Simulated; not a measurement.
# Layer-resolved density of states of Ba/Rh(111)

The density of states of Ba/Rh(111), projected onto the atoms of each layer (PBE, 6 × 6 k-points in the plane). Symbols along the top name the layers, the dashed line is the Fermi level. The brightest or darkest 1 % of values share one colour.

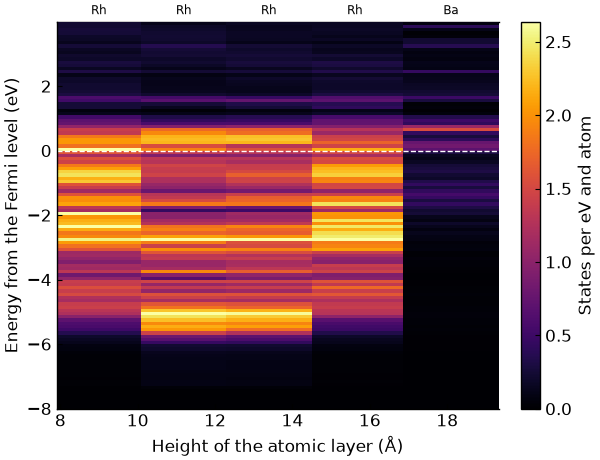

Within 1 eV of the Fermi level the Rh layer at 9.0 Å has the most states, 1.73 per eV and atom, and the Ba layer at 18.1 Å (one atom a cell, where full layers have four) the fewest, 0.47. There is one Ba atom to 25.0 Å² of surface. Ba sits on the upper face alone, in fcc hollows; whether it would rather sit elsewhere isn't told here. The lower face is bare.

Unless a measurement is named, the values are calculated.

Measured cost: 4.4 min on 4 threads of Arm Neoverse V1, shared host (relaxation of atoms and DOS, PBE, BaRh16, 17 atoms, k-mesh 6×6×1, cutoff 420 eV).
